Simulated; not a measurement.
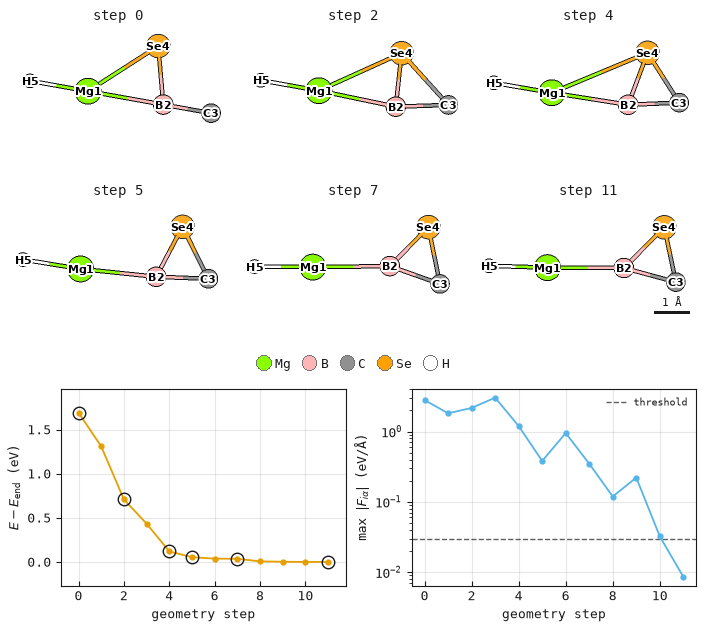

Frames of a relaxation of CHBMgSe, marked on the history of the run. The picture is a ball-and-stick view, seen at a tilt.



These are results of RKS PBE-D4/def2-SVP, not measurements.

The input:
```yaml
crystal:
  periodic: [false, false, false]
  atoms:
    - {symbol: Mg, position_ang: [0.829300, 0.644207, -1.564320]}
    - {symbol: B, position_ang: [-0.141657, -0.108389, 0.265419]}
    - {symbol: C, position_ang: [-0.757730, -0.587812, 1.428676]}
    - {symbol: Se, position_ang: [0.596699, 1.656476, 0.973715]}
    - {symbol: H, position_ang: [1.577958, 1.224548, -2.974798]}
basis:
  gaussian: {orbitals: def2-SVP}
hamiltonian: {xc: pbe, dispersion: d4}
relax: {f_tol: 0.03, max_steps: 250}
```

Run as
```bash
dft run in.yaml --threads 2 --pin off --events-out ev --progress --plain --max-ram 4352MiB
```

Describe the path.

Answer. The largest move after the best rigid fit is that of Se4, 1.06 Å. By element the largest moves are Se 1.06 Å, H 0.50 Å, B 0.46 Å, Mg 0.32 Å, C 0.25 Å. Near-neighbour distances that change, for instance: Mg1–Se4 2.742 → 3.860 Å, C3–Se4 2.661 → 1.910 Å, B2–C3 1.401 → 1.548 Å, B2–Se4 2.040 → 1.959 Å. New bonds form, among them: C3–Se4 (2.66 → 1.91 Å). Bond angles that change, for instance: Mg1–B2–Se4 80.4° → 133.4°, C3–B2–Se4 99.6° → 64.7°, Mg1–B2–C3 179.9° → 161.9°. Over 11 geometry steps the energy falls by 1.692 eV. Largest force component: 2.8 eV/Å at the start, 0.0086 eV/Å at the end. From step 0 to 2: Se4 moves most (0.33 Å), energy −0.984 eV. From step 2 to 4: Se4 moves most (0.33 Å), energy −0.589 eV. From step 4 to 5: Se4 moves most (0.16 Å), energy −0.066 eV. From step 5 to 7: Se4 moves most (0.32 Å), energy −0.018 eV. From step 7 to 11: B2 moves most (0.16 Å), energy −0.036 eV.

```csv
step,"E − E(0), eV","largest force component, eV/Å"
0,0.0000,2.8016
1,-0.3821,1.8169
2,-0.9837,2.1660
3,-1.2581,3.0277
4,-1.5726,1.1989
5,-1.6381,0.3812
6,-1.6542,0.9513
7,-1.6561,0.3485
8,-1.6852,0.1191
9,-1.6898,0.2211
10,-1.6917,0.0323
11,-1.6918,0.0086
```

Cost: the run behind this (5 atoms in its input) needed 23 s on 2 threads of Arm Neoverse V2. The host was shared, and the program was a development build.
